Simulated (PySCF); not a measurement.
**Geometry relaxation of C2H6Si2 (charge +1)**

System: C2H6Si2, charge +1, multiplicity 2.
Method: PBE0-D3(BJ)/def2-SVP geometry optimisation, gas phase (PySCF 2.14.0).

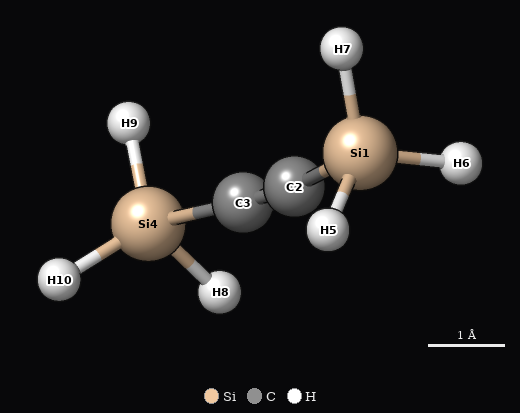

**Figure 1.** The input geometry (ball-and-stick view, seen at a tilt; atoms are numbered from 1 in the order of the input). Bond lengths as drawn: C–C 1.21 Å, C–Si 1.89 Å and H–Si 1.46 to 1.49 Å.

Input
```
{"job": {"xc": "PBE0", "basis": "def2-SVP", "d3": "d3bj", "grid": 1, "kind": "geom"}, "charge": 1, "multiplicity": 2}
Si     2.452983    -0.395128     0.284324
C      0.590807    -0.137783     0.079848
C     -0.597320     0.081344     0.093975
Si    -2.436913     0.428131     0.358035
H      2.584494    -1.666149     0.985400
H      2.642072    -0.367314    -1.192724
H      3.105877     0.746665     0.915784
H     -2.773739    -0.204762    -0.946217
H     -2.521441     1.877124     0.496524
H     -3.009623    -0.338816     1.459841
```

The first line tells a small driver script what to run in PySCF; the rest is the geometry in Å.

Launched with:
```bash
OMP_NUM_THREADS=1 python <driver script> task.json out
```

Output
```
step   0  E = -657.78056037  max force = 0.109576
step   1  E = -657.79228546  max force = 0.009359
step   2  E = -657.79096423  max force = 0.012811
step   3  E = -657.79272550  max force = 0.010215
step   4  E = -657.79287842  max force = 0.004689
step   5  E = -657.79310300  max force = 0.002350
step   6  E = -657.79316031  max force = 0.003791
step   7  E = -657.79329855  max force = 0.000500
step   8  E = -657.79330183  max force = 0.000797
step   9  E = -657.79331230  max force = 0.000267
optimisation converged
```

Trajectory as extended XYZ (Å, eV, eV/Å), 10 frames, from step=0 to step=9
```
10
Properties=species:S:1:pos:R:3:forces:R:3 step=0 energy=-17899.12075
Si    2.4530   -0.3951    0.2843   -0.8441  -0.0302  -0.3788
C     0.5908   -0.1378    0.0799    5.6346  -0.7285   0.3300
C    -0.5973    0.0813    0.0940   -5.5803   0.8803   0.5588
Si   -2.4369    0.4281    0.3580    0.7819  -0.1045  -0.4136
H     2.5845   -1.6662    0.9854    0.1711  -0.4543   0.0756
H     2.6421   -0.3673   -1.1927    0.3058  -0.2018  -0.3130
H     3.1059    0.7467    0.9158    0.0491   0.4844   0.2132
H    -2.7737   -0.2048   -0.9462   -0.3358   0.0762  -0.3580
H    -2.5214    1.8771    0.4965   -0.1887   0.4398  -0.1187
H    -3.0096   -0.3388    1.4598    0.0065  -0.3613   0.4044
10
Properties=species:S:1:pos:R:3:forces:R:3 step=1 energy=-17899.43980
Si    2.4511   -0.4418    0.2742    0.2529   0.0842  -0.3198
C     0.6253   -0.1177    0.2133   -0.4706   0.0000   0.1700
C    -0.6204    0.1089    0.2284    0.4812   0.0668   0.0978
Si   -2.4381    0.4692    0.3287   -0.2843  -0.2229  -0.2112
H     2.7052   -1.7366    0.9337   -0.0453  -0.1104   0.0293
H     2.6800   -0.4447   -1.2191    0.0369  -0.0529   0.1066
H     3.0755    0.7484    0.9012   -0.0124   0.0633   0.0328
H    -2.8177   -0.1378   -1.0010   -0.0257   0.0992   0.0728
H    -2.6554    1.9247    0.4282    0.0487   0.1127  -0.0302
H    -2.9683   -0.3495    1.4469    0.0186  -0.0400   0.0518
10
Properties=species:S:1:pos:R:3:forces:R:3 step=2 energy=-17899.40385
Si    2.4918   -0.1880    0.1722    0.2174  -0.2680   0.3497
C     0.6381   -0.0691    0.3938   -0.4054   0.5848  -0.2168
C    -0.6130    0.1527    0.4098    0.4149  -0.6588   0.0016
Si   -2.4815    0.1894    0.3452   -0.2216   0.4354   0.2501
H     2.8367   -1.4520    0.8805    0.1175   0.1032  -0.1372
H     2.6191   -0.2456   -1.3173   -0.0889  -0.0460  -0.0315
H     3.0999    1.0549    0.7282   -0.1367  -0.0443  -0.0177
H    -2.7598   -0.3576   -1.0186    0.0897   0.0282  -0.0622
H    -2.7912    1.6366    0.5195   -0.1362  -0.1624  -0.0812
H    -2.9987   -0.7133    1.4145    0.1493   0.0279  -0.0547
10
Properties=species:S:1:pos:R:3:forces:R:3 step=3 energy=-17899.45178
Si    2.4989   -0.2920    0.2086   -0.2457  -0.0191   0.1264
C     0.6336   -0.0673    0.3696    0.5204  -0.0546  -0.0948
C    -0.6114    0.1354    0.3890   -0.5253   0.0136  -0.0505
Si   -2.4893    0.3017    0.3386    0.2618   0.0737   0.0661
H     2.8538   -1.5650    0.8817    0.0063   0.0583   0.0349
H     2.6006   -0.3873   -1.2809    0.0093   0.0673  -0.0475
H     3.0422    0.9692    0.7762    0.0953  -0.0464  -0.0411
H    -2.7403   -0.2106   -1.0445   -0.0114  -0.0819  -0.0100
H    -2.8121    1.7429    0.4724   -0.0062  -0.0392   0.0618
H    -2.9351   -0.6168    1.4183   -0.1046   0.0282  -0.0453
10
Properties=species:S:1:pos:R:3:forces:R:3 step=4 energy=-17899.45594
Si    2.4776   -0.3515    0.2314    0.1538   0.0894  -0.0758
C     0.6290   -0.1045    0.2906   -0.1903   0.0366   0.0504
C    -0.6220    0.0875    0.3130    0.1807   0.1042   0.0583
Si   -2.4669    0.3752    0.3413   -0.1116  -0.2411  -0.0778
H     2.8029   -1.6148    0.9262   -0.0245  -0.0841  -0.0350
H     2.6460   -0.3684   -1.2623   -0.0087  -0.0888   0.0219
H     3.1004    0.8708    0.8014   -0.0653   0.0425   0.0354
H    -2.7802   -0.2077   -1.0106   -0.0115   0.0697   0.0211
H    -2.7511    1.8179    0.4744    0.0700   0.0954  -0.0344
H    -2.9937   -0.4940    1.4235    0.0074  -0.0238   0.0359
10
Properties=species:S:1:pos:R:3:forces:R:3 step=5 energy=-17899.46205
Si    2.4849   -0.3487    0.2373    0.0072   0.1043  -0.1208
C     0.6383   -0.0534    0.3068   -0.0662  -0.0732   0.0680
C    -0.6120    0.1397    0.3303    0.0856  -0.0845   0.0047
Si   -2.4695    0.3536    0.3292   -0.1017   0.0394   0.0489
H     2.7974   -1.6285    0.9099   -0.0480  -0.0289   0.0288
H     2.6349   -0.3994   -1.2579    0.0162  -0.0025   0.0380
H     3.0880    0.8784    0.8160    0.0395   0.0088   0.0048
H    -2.7788   -0.2212   -1.0211    0.0230   0.0503  -0.0387
H    -2.7359    1.8045    0.4686   -0.0213  -0.0097  -0.0489
H    -3.0057   -0.5150    1.4100    0.0658  -0.0038   0.0153
10
Properties=species:S:1:pos:R:3:forces:R:3 step=6 energy=-17899.46361
Si    2.4875   -0.3344    0.2175   -0.0636  -0.0586   0.1369
C     0.6317   -0.0847    0.3522    0.1875   0.0312  -0.0742
C    -0.6165    0.1116    0.3736   -0.1949   0.0122  -0.0268
Si   -2.4789    0.3493    0.3321    0.1121   0.0522   0.0286
H     2.7808   -1.6206    0.8983    0.0424   0.0621  -0.0281
H     2.6267   -0.3935   -1.2716   -0.0150  -0.0008  -0.0376
H     3.0920    0.8947    0.7968    0.0029  -0.0368  -0.0101
H    -2.7623   -0.1956   -1.0347   -0.0029  -0.0308  -0.0008
H    -2.7318    1.8072    0.4427   -0.0178  -0.0549   0.0335
H    -2.9875   -0.5234    1.4222   -0.0507   0.0241  -0.0216
10
Properties=species:S:1:pos:R:3:forces:R:3 step=7 energy=-17899.46737
Si    2.4855   -0.3357    0.2412    0.0147  -0.0105  -0.0109
C     0.6328   -0.0787    0.3262    0.0043   0.0223   0.0257
C    -0.6172    0.1139    0.3467   -0.0086   0.0020  -0.0165
Si   -2.4751    0.3525    0.3210    0.0010  -0.0118  -0.0011
H     2.7876   -1.6170    0.9201   -0.0009  -0.0033   0.0019
H     2.6376   -0.3957   -1.2508   -0.0012  -0.0027   0.0022
H     3.0975    0.8875    0.8206   -0.0110   0.0025  -0.0040
H    -2.7582   -0.1948   -1.0472    0.0002   0.0037   0.0051
H    -2.7472    1.8020    0.4530    0.0091   0.0086  -0.0008
H    -3.0016   -0.5241    1.3984   -0.0075  -0.0107  -0.0018
10
Properties=species:S:1:pos:R:3:forces:R:3 step=8 energy=-17899.46746
Si    2.4856   -0.3406    0.2175   -0.0056   0.0056   0.0125
C     0.6353   -0.0721    0.3336   -0.0091  -0.0110  -0.0377
C    -0.6152    0.1189    0.3542    0.0093  -0.0096   0.0410
Si   -2.4730    0.3528    0.3443   -0.0129  -0.0088  -0.0115
H     2.7978   -1.6156    0.9032   -0.0040  -0.0024   0.0058
H     2.6156   -0.4122   -1.2754   -0.0042   0.0031   0.0000
H     3.0998    0.8888    0.7803    0.0139   0.0068  -0.0041
H    -2.7614   -0.1878   -1.0259    0.0007   0.0090  -0.0014
H    -2.7398    1.8032    0.4801   -0.0002   0.0071  -0.0011
H    -3.0036   -0.5283    1.4163    0.0122   0.0002  -0.0036
10
Properties=species:S:1:pos:R:3:forces:R:3 step=9 energy=-17899.46774
Si    2.4856   -0.3389    0.2315   -0.0069   0.0137  -0.0011
C     0.6347   -0.0715    0.3375    0.0054  -0.0030   0.0003
C    -0.6158    0.1187    0.3584   -0.0012  -0.0120  -0.0048
Si   -2.4742    0.3510    0.3300   -0.0002   0.0049   0.0097
H     2.7938   -1.6131    0.9206   -0.0025  -0.0031   0.0015
H     2.6175   -0.4119   -1.2617    0.0005  -0.0051   0.0027
H     3.1023    0.8910    0.7908    0.0046   0.0015  -0.0018
H    -2.7531   -0.1831   -1.0438    0.0046   0.0017  -0.0067
H    -2.7415    1.8013    0.4693   -0.0039  -0.0004   0.0031
H    -3.0076   -0.5353    1.3962   -0.0005   0.0017  -0.0029
```

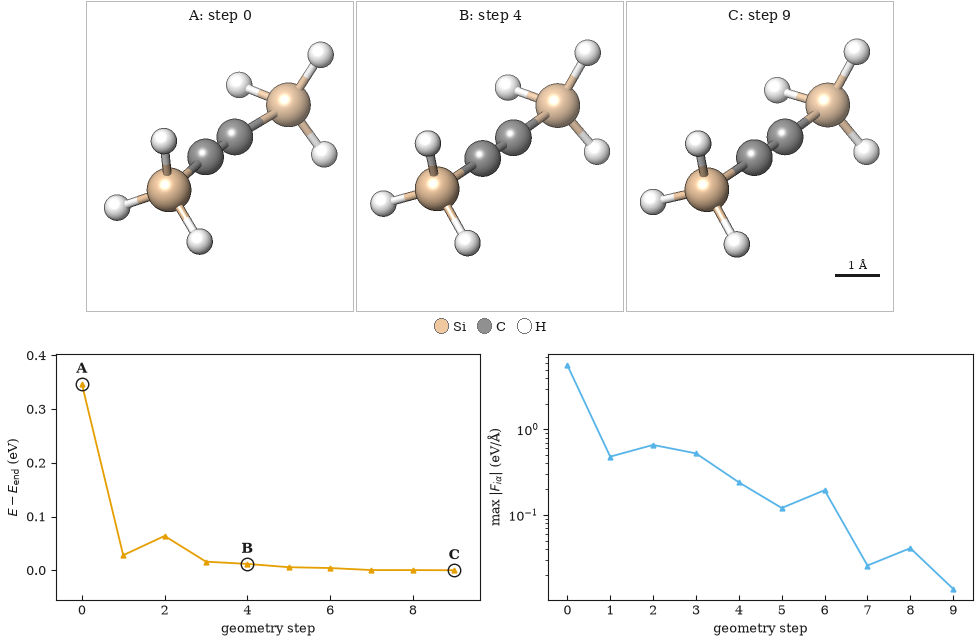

**Figure 2.** Frames of the relaxation (ball-and-stick view, seen at a tilt) above the curves, on which the letters mark them (steps are counted from 0).

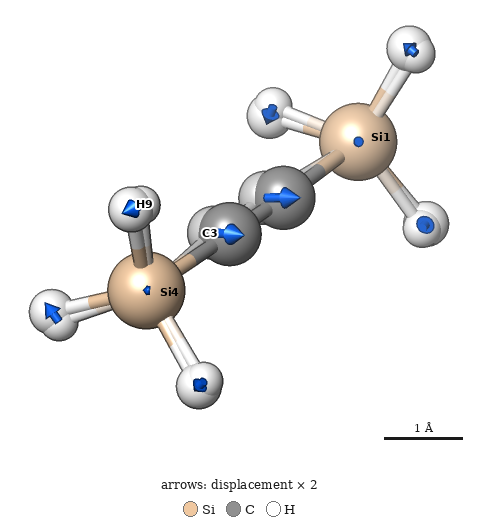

**Figure 3.** Start (faint) and end (solid) with the displacements as blue arrows, magnified 2 times (ball-and-stick view, seen at a tilt). The two geometries are laid on each other by the best rigid fit. The energy falls by 0.347 eV in 9 geometry steps. The largest force component goes from 5.6 to 0.014 eV/Å. The largest moves after the best rigid fit, 0.27 Å, are those of C2 and C3. By element the largest moves are C 0.27 Å, H 0.17 Å, Si 0.05 Å. Distances before and after: C2–C3 1.208 → 1.265 Å, Si1–H7 1.459 → 1.485 Å, Si1–H5 1.457 → 1.481 Å, C3–Si4 1.891 → 1.873 Å. Among the angles that change: C3–Si4–H8 91.1° → 98.9°, C3–Si4–H10 113.0° → 105.7°, C2–Si1–H7 112.4° → 105.7°. (Atoms are counted from 1 in the order of the input.)

Results in brief

| quantity | value |
| --- | --- |
| outcome | converged |
| total energy | −657.793312 hartree |
| ⟨S²⟩ | 0.753 |
| point group | C2 |
| hardware | 1 CPU thread, shared host |
| wall time | 82 s |
| peak memory | 0.4 GiB |

Hardware used: one thread of Intel Xeon Platinum 8259CL. The machine was shared with other jobs.
